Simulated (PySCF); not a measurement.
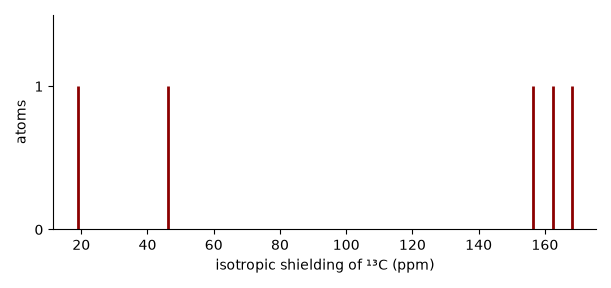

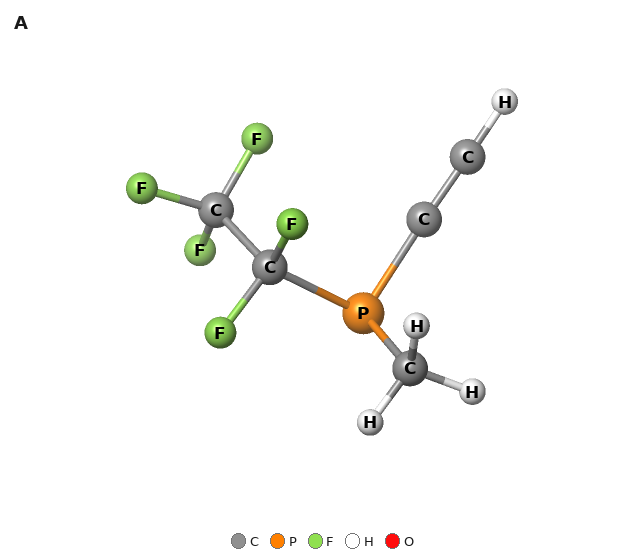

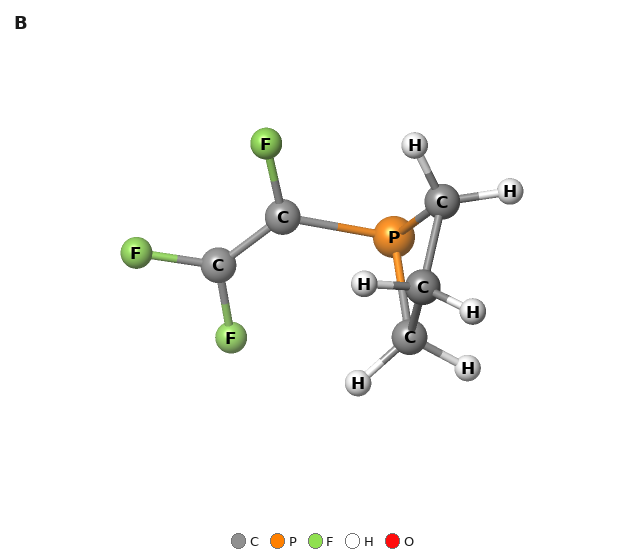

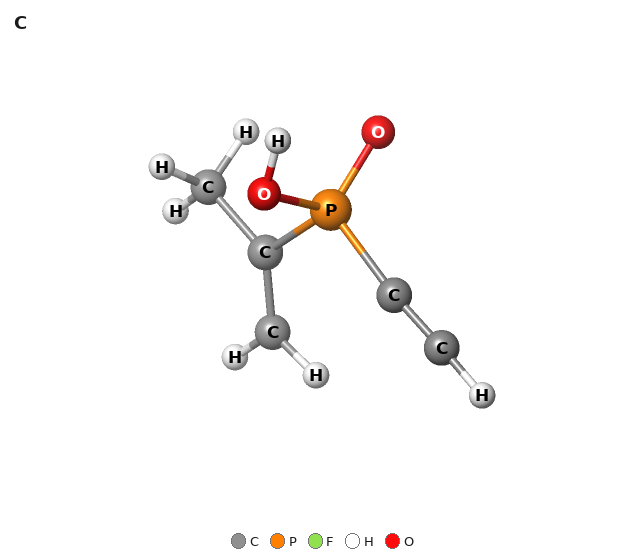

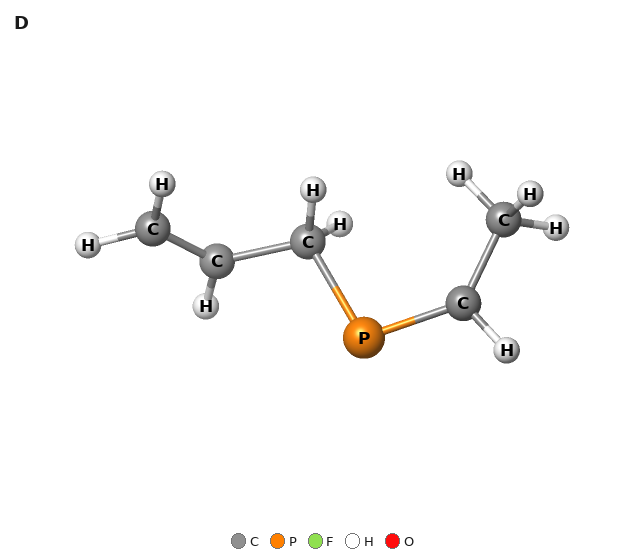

The sticks are computed shieldings of one of the molecules, for one fixed geometry (GFN2-xTB) with near-equal lines merged to their mean. Low shielding means a high chemical shift. Method: GIAO PBE0/pcSseg-1 NMR shielding, non-relativistic, gas phase (PySCF 2.14.0).

**Which molecule gives this pattern?**

B, `FC(F)=C(F)P1CCC1`. Its 5 C atoms give lines at 19.0, 46.1, 156.5, 162.6, 168.1 ppm.

The geometry is semi-empirical. Around P such bond lengths and angles can be off by a tenth of an ångström or more and by several degrees, and values that hang on the shape move with them.

Cost: 4 timed runs behind this (PBE0/pcSseg-1 NMR shielding; inputs of 15 atoms) needed 46 s to 1.9 min of wall time each, on one thread (processor not recorded).
